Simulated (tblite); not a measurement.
**Geometry relaxation, with input and output: C$_{4}$H$_{6}$F$_{2}$O$_{2}$**

The run: geometry relaxation of C$_{4}$H$_{6}$F$_{2}$O$_{2}$. Method and program: GFN2-xTB geometry optimisation, gas phase (tblite 0.8.0).

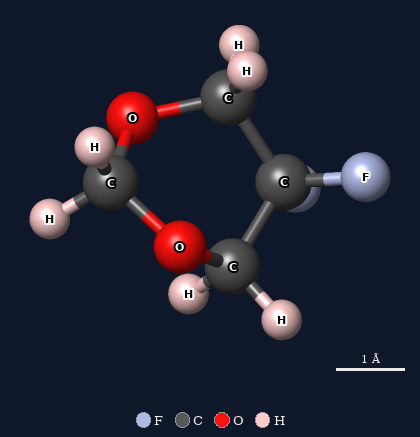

Fig. 1: The starting structure (ball-and-stick view, seen at a tilt). Bond lengths as drawn: C–C 1.53 Å, C–F 1.34 to 1.36 Å, C–H 1.08 to 1.10 Å and C–O 1.42 to 1.44 Å.

### Input
```
{"job": {"xc": "GFN2-xTB", "basis": "xTB", "kind": "relax"}, "charge": 0, "multiplicity": 1}
F     -1.739300     0.312600    -1.483700
C     -1.203600     0.052600    -0.280300
F     -2.221900    -0.159000     0.590400
C     -0.355500     1.241500     0.173700
O      0.705500     0.799600     1.047900
C      1.607300    -0.065900     0.357400
O      1.020500    -0.868300    -0.660200
C     -0.329700    -1.201900    -0.336200
H     -0.965600     1.940900     0.743600
H      0.069600     1.766400    -0.669900
H      2.077800    -0.720900     1.100700
H      2.397500     0.534800    -0.098600
H     -0.361000    -1.755300     0.617800
H     -0.702300    -1.877700    -1.124700
```

The first line tells a small driver script what to run in tblite; the rest is the geometry in Å.

Run on 1 CPU thread, shared host.

Launch command:
```bash
OMP_NUM_THREADS=1 python <driver script> task.json out
```

### Output
```
step      E/eV     max force
  0    -795.08360    1.314
  1    -795.15793    0.453
  2    -795.17659    0.301
  3    -795.18792    0.260
  4    -795.19821    0.183
  5    -795.20194    0.128
  6    -795.20446    0.119
  7    -795.20617    0.117
  8    -795.20714    0.074
  9    -795.20746    0.039
 10    -795.20746    0.039
 11    -795.20755    0.029
 12    -795.20777    0.021
 13    -795.20781    0.020
 14    -795.20790    0.017
 15    -795.20793    0.014
 16    -795.20797    0.016
 17    -795.20798    0.008
 18    -795.20799    0.006
 19    -795.20800    0.005
 20    -795.20800    0.005
 21    -795.20800    0.004
```

### Trajectory as extended XYZ (Å, eV, eV/Å), 12 frames, from step=0 to step=21
```
14
Properties=species:S:1:pos:R:3:forces:R:3 step=0 energy=-795.08360
F    -1.7393    0.3126   -1.4837   -0.4990   0.0630  -0.3590
C    -1.2036    0.0526   -0.2803    0.8860  -0.1330   0.5290
F    -2.2219   -0.1590    0.5904   -0.3720   0.0560  -0.1090
C    -0.3555    1.2415    0.1737    0.7440  -0.0920   1.0560
O     0.7055    0.7996    1.0479   -0.5040  -0.5450  -1.0840
C     1.6073   -0.0659    0.3574   -0.4050   0.0270   0.0780
O     1.0205   -0.8683   -0.6602   -0.6320   0.6000   0.5790
C    -0.3297   -1.2019   -0.3362    0.6430  -0.6640  -0.3360
H    -0.9656    1.9409    0.7436    0.0100  -0.0310   0.1720
H     0.0696    1.7664   -0.6699    0.1130   0.0610  -0.5290
H     2.0778   -0.7209    1.1007   -0.1720   0.0420   0.2910
H     2.3975    0.5348   -0.0986    0.0500   0.0420  -0.3800
H    -0.3610   -1.7553    0.6178   -0.1060   0.2980  -0.0370
H    -0.7023   -1.8777   -1.1247    0.2440   0.2740   0.1290
14
Properties=species:S:1:pos:R:3:forces:R:3 step=1 energy=-795.15793
F    -1.7464    0.3135   -1.4889   -0.1460  -0.0150   0.1620
C    -1.1909    0.0508   -0.2727    0.1890  -0.1150   0.0890
F    -2.2273   -0.1582    0.5888   -0.0960   0.0610  -0.2130
C    -0.3449    1.2402    0.1888    0.3820   0.0760   0.0740
O     0.6983    0.7918    1.0324   -0.1130  -0.3910  -0.1990
C     1.6015   -0.0655    0.3585   -0.1230   0.0290  -0.0260
O     1.0115   -0.8597   -0.6520   -0.1550   0.3620   0.1300
C    -0.3205   -1.2113   -0.3410    0.2440  -0.1500   0.0670
H    -0.9655    1.9405    0.7461    0.0560  -0.0390   0.2180
H     0.0712    1.7673   -0.6775   -0.0400  -0.0930  -0.1930
H     2.0754   -0.7203    1.1048   -0.2130   0.1010   0.2430
H     2.3982    0.5354   -0.1040   -0.0860  -0.0670  -0.2930
H    -0.3625   -1.7510    0.6173   -0.0860   0.1670   0.0300
H    -0.6988   -1.8738   -1.1228    0.1860   0.0750  -0.0900
14
Properties=species:S:1:pos:R:3:forces:R:3 step=3 energy=-795.18792
F    -1.7532    0.3126   -1.4813    0.0120  -0.0320   0.1500
C    -1.1822    0.0467   -0.2685   -0.1070   0.0480  -0.0570
F    -2.2317   -0.1553    0.5789    0.0040   0.0300  -0.0870
C    -0.3315    1.2427    0.1924   -0.1210  -0.0370  -0.1590
O     0.6937    0.7744    1.0261    0.0280  -0.0350   0.2560
C     1.5977   -0.0647    0.3579    0.1040  -0.0160  -0.0020
O     1.0057   -0.8436   -0.6483    0.1020   0.0240  -0.1900
C    -0.3113   -1.2171   -0.3390   -0.0890   0.1390   0.0470
H    -0.9608    1.9373    0.7561    0.1710  -0.0950   0.1160
H     0.0701    1.7633   -0.6878   -0.0080  -0.0820  -0.0620
H     2.0645   -0.7148    1.1165   -0.1570   0.0980   0.1320
H     2.3936    0.5318   -0.1185   -0.0980  -0.0770  -0.1740
H    -0.3665   -1.7438    0.6203   -0.0200   0.0240   0.1170
H    -0.6888   -1.8700   -1.1270    0.1780   0.0090  -0.0870
14
Properties=species:S:1:pos:R:3:forces:R:3 step=5 energy=-795.20194
F    -1.7577    0.3108   -1.4718   -0.0020   0.0190  -0.1020
C    -1.1815    0.0471   -0.2678   -0.1050   0.0380  -0.0280
F    -2.2355   -0.1521    0.5698   -0.0350  -0.0080   0.0860
C    -0.3287    1.2410    0.1896   -0.0660  -0.0750   0.0070
O     0.6909    0.7630    1.0325    0.0030   0.1130  -0.0020
C     1.5995   -0.0650    0.3576   -0.0110   0.0000   0.0010
O     1.0060   -0.8330   -0.6546    0.0180  -0.0920  -0.0160
C    -0.3093   -1.2142   -0.3367   -0.0430   0.0720  -0.0250
H    -0.9481    1.9302    0.7685    0.1170  -0.0310   0.0420
H     0.0695    1.7561   -0.6974    0.0110  -0.0830   0.0560
H     2.0497   -0.7066    1.1309   -0.0230   0.0150   0.0300
H     2.3861    0.5260   -0.1369   -0.0180  -0.0140  -0.0370
H    -0.3695   -1.7372    0.6277    0.0410   0.0400  -0.0040
H    -0.6721   -1.8665   -1.1334    0.1120   0.0070  -0.0080
14
Properties=species:S:1:pos:R:3:forces:R:3 step=7 energy=-795.20617
F    -1.7595    0.3116   -1.4750   -0.0280   0.0270  -0.0690
C    -1.1875    0.0488   -0.2693   -0.0190  -0.0310   0.0020
F    -2.2389   -0.1515    0.5719   -0.0320  -0.0070   0.0340
C    -0.3312    1.2365    0.1891    0.0210   0.0000   0.0470
O     0.6907    0.7655    1.0333    0.0230   0.0090  -0.1130
C     1.5991   -0.0650    0.3575   -0.0330   0.0060  -0.0020
O     1.0067   -0.8346   -0.6562   -0.0380  -0.0070   0.1100
C    -0.3108   -1.2096   -0.3373    0.0180  -0.0330  -0.0190
H    -0.9374    1.9266    0.7753    0.0120   0.0390   0.0390
H     0.0699    1.7484   -0.6970    0.0030  -0.0490   0.0240
H     2.0437   -0.7030    1.1371    0.0130   0.0040  -0.0160
H     2.3826    0.5232   -0.1448    0.0060  -0.0030   0.0180
H    -0.3679   -1.7322    0.6293    0.0220   0.0550  -0.0480
H    -0.6601   -1.8651   -1.1360    0.0330  -0.0100  -0.0050
14
Properties=species:S:1:pos:R:3:forces:R:3 step=9 energy=-795.20746
F    -1.7611    0.3130   -1.4786   -0.0160   0.0090   0.0180
C    -1.1911    0.0483   -0.2702    0.0030  -0.0090   0.0010
F    -2.2413   -0.1517    0.5739   -0.0110  -0.0070  -0.0240
C    -0.3323    1.2349    0.1903   -0.0040   0.0160   0.0070
O     0.6921    0.7674    1.0300    0.0110  -0.0060  -0.0070
C     1.5982   -0.0648    0.3574    0.0090   0.0010   0.0020
O     1.0060   -0.8361   -0.6527   -0.0030   0.0040   0.0190
C    -0.3114   -1.2088   -0.3383   -0.0040  -0.0150  -0.0070
H    -0.9330    1.9272    0.7794   -0.0070   0.0320   0.0210
H     0.0701    1.7435   -0.6958   -0.0080  -0.0130  -0.0170
H     2.0424   -0.7015    1.1383    0.0210   0.0050  -0.0090
H     2.3817    0.5220   -0.1464    0.0170  -0.0050   0.0140
H    -0.3665   -1.7283    0.6280   -0.0100   0.0140   0.0000
H    -0.6545   -1.8655   -1.1375    0.0030  -0.0250  -0.0170
14
Properties=species:S:1:pos:R:3:forces:R:3 step=11 energy=-795.20755
F    -1.7613    0.3131   -1.4783   -0.0140   0.0100   0.0140
C    -1.1911    0.0482   -0.2702    0.0000  -0.0030   0.0010
F    -2.2414   -0.1518    0.5736   -0.0120  -0.0080  -0.0190
C    -0.3323    1.2351    0.1904   -0.0040   0.0100   0.0070
O     0.6922    0.7673    1.0299    0.0060   0.0010  -0.0030
C     1.5983   -0.0648    0.3574    0.0070   0.0010   0.0020
O     1.0060   -0.8361   -0.6524    0.0000  -0.0010   0.0100
C    -0.3115   -1.2090   -0.3384   -0.0040  -0.0100  -0.0080
H    -0.9331    1.9277    0.7797   -0.0010   0.0250   0.0150
H     0.0700    1.7434   -0.6960   -0.0090  -0.0120  -0.0140
H     2.0427   -0.7014    1.1381    0.0210   0.0030  -0.0060
H     2.3820    0.5219   -0.1462    0.0170  -0.0040   0.0120
H    -0.3666   -1.7281    0.6280   -0.0110   0.0110   0.0020
H    -0.6544   -1.8659   -1.1377    0.0050  -0.0210  -0.0130
14
Properties=species:S:1:pos:R:3:forces:R:3 step=13 energy=-795.20781
F    -1.7629    0.3143   -1.4770   -0.0040   0.0120  -0.0080
C    -1.1912    0.0479   -0.2701   -0.0120   0.0090   0.0000
F    -2.2428   -0.1528    0.5716   -0.0100  -0.0120   0.0040
C    -0.3328    1.2361    0.1912   -0.0030  -0.0100   0.0020
O     0.6928    0.7675    1.0297   -0.0020   0.0140   0.0050
C     1.5990   -0.0647    0.3576   -0.0010   0.0000   0.0010
O     1.0060   -0.8363   -0.6515    0.0060  -0.0090  -0.0110
C    -0.3119   -1.2100   -0.3392    0.0000   0.0110  -0.0020
H    -0.9330    1.9302    0.7813    0.0180  -0.0050  -0.0080
H     0.0689    1.7420   -0.6974   -0.0120  -0.0080   0.0040
H     2.0450   -0.7010    1.1375    0.0100   0.0010   0.0040
H     2.3838    0.5214   -0.1450    0.0070  -0.0020   0.0000
H    -0.3679   -1.7269    0.6282   -0.0110   0.0000   0.0000
H    -0.6538   -1.8681   -1.1390    0.0110   0.0010   0.0080
14
Properties=species:S:1:pos:R:3:forces:R:3 step=15 energy=-795.20793
F    -1.7641    0.3160   -1.4768    0.0020   0.0100  -0.0040
C    -1.1923    0.0483   -0.2701   -0.0050  -0.0060  -0.0020
F    -2.2443   -0.1544    0.5707   -0.0010  -0.0080   0.0040
C    -0.3333    1.2359    0.1917    0.0010  -0.0100  -0.0030
O     0.6933    0.7685    1.0298    0.0070  -0.0080  -0.0090
C     1.5994   -0.0647    0.3578    0.0050  -0.0010   0.0000
O     1.0065   -0.8370   -0.6515   -0.0020   0.0070   0.0120
C    -0.3121   -1.2096   -0.3397    0.0010   0.0070   0.0040
H    -0.9316    1.9314    0.7816    0.0070  -0.0040  -0.0040
H     0.0673    1.7406   -0.6979   -0.0060  -0.0030   0.0010
H     2.0470   -0.7007    1.1374   -0.0050   0.0040   0.0020
H     2.3854    0.5209   -0.1442   -0.0050  -0.0010  -0.0030
H    -0.3695   -1.7262    0.6281   -0.0050   0.0030  -0.0060
H    -0.6525   -1.8693   -1.1390    0.0060   0.0100   0.0080
14
Properties=species:S:1:pos:R:3:forces:R:3 step=17 energy=-795.20798
F    -1.7644    0.3174   -1.4770    0.0010   0.0030   0.0040
C    -1.1931    0.0482   -0.2703    0.0030  -0.0030   0.0010
F    -2.2450   -0.1557    0.5706    0.0020  -0.0030  -0.0030
C    -0.3334    1.2351    0.1917    0.0020   0.0000  -0.0020
O     0.6938    0.7686    1.0294    0.0010  -0.0070  -0.0030
C     1.5999   -0.0647    0.3579    0.0040   0.0000   0.0000
O     1.0067   -0.8369   -0.6509   -0.0030   0.0050   0.0050
C    -0.3121   -1.2090   -0.3397   -0.0010  -0.0010   0.0030
H    -0.9304    1.9314    0.7814   -0.0020  -0.0020   0.0030
H     0.0662    1.7398   -0.6980    0.0000  -0.0020  -0.0060
H     2.0476   -0.7004    1.1376   -0.0040   0.0010   0.0040
H     2.3858    0.5206   -0.1442   -0.0010   0.0010  -0.0060
H    -0.3705   -1.7257    0.6277   -0.0020   0.0030   0.0020
H    -0.6516   -1.8691   -1.1385    0.0000   0.0040  -0.0030
14
Properties=species:S:1:pos:R:3:forces:R:3 step=19 energy=-795.20800
F    -1.7644    0.3178   -1.4768    0.0000   0.0010   0.0020
C    -1.1931    0.0480   -0.2702    0.0020   0.0030   0.0010
F    -2.2450   -0.1561    0.5705    0.0000  -0.0020  -0.0020
C    -0.3333    1.2348    0.1916    0.0010   0.0020   0.0000
O     0.6939    0.7683    1.0292   -0.0020   0.0020   0.0030
C     1.6002   -0.0647    0.3579   -0.0010   0.0010   0.0000
O     1.0066   -0.8367   -0.6506    0.0010  -0.0030  -0.0040
C    -0.3122   -1.2088   -0.3395    0.0000  -0.0010   0.0000
H    -0.9302    1.9312    0.7815   -0.0010  -0.0030   0.0020
H     0.0659    1.7395   -0.6984    0.0000  -0.0020  -0.0030
H     2.0474   -0.7002    1.1380    0.0000   0.0000   0.0040
H     2.3858    0.5207   -0.1446    0.0010   0.0000  -0.0040
H    -0.3708   -1.7255    0.6278   -0.0010   0.0000   0.0040
H    -0.6514   -1.8688   -1.1385    0.0000   0.0010  -0.0040
14
Properties=species:S:1:pos:R:3:forces:R:3 step=21 energy=-795.20800
F    -1.7644    0.3182   -1.4766    0.0010   0.0000  -0.0010
C    -1.1930    0.0481   -0.2702    0.0000   0.0010   0.0000
F    -2.2450   -0.1565    0.5703    0.0000   0.0000   0.0010
C    -0.3333    1.2349    0.1916    0.0000   0.0000   0.0010
O     0.6939    0.7682    1.0292    0.0010   0.0030   0.0010
C     1.6003   -0.0647    0.3580   -0.0020   0.0000   0.0000
O     1.0066   -0.8367   -0.6505    0.0020  -0.0030  -0.0010
C    -0.3122   -1.2088   -0.3395    0.0010   0.0000  -0.0010
H    -0.9302    1.9311    0.7817    0.0000  -0.0010   0.0000
H     0.0658    1.7392   -0.6988    0.0000  -0.0020   0.0000
H     2.0473   -0.7001    1.1383    0.0000   0.0020   0.0000
H     2.3858    0.5207   -0.1450   -0.0010  -0.0010   0.0000
H    -0.3711   -1.7253    0.6281    0.0000   0.0000   0.0000
H    -0.6513   -1.8685   -1.1388    0.0000   0.0010  -0.0010
```

### Key numbers

```tsv
quantity	value
outcome	converged
total energy	−795.2080 eV
peak memory	0.18 GiB
```

The GFN2-xTB geometry optimisation behind this (14 atoms in its input) took 0.09 s on one thread of Intel Xeon Platinum 8488C. The machine was shared with other jobs, which can slow a run.
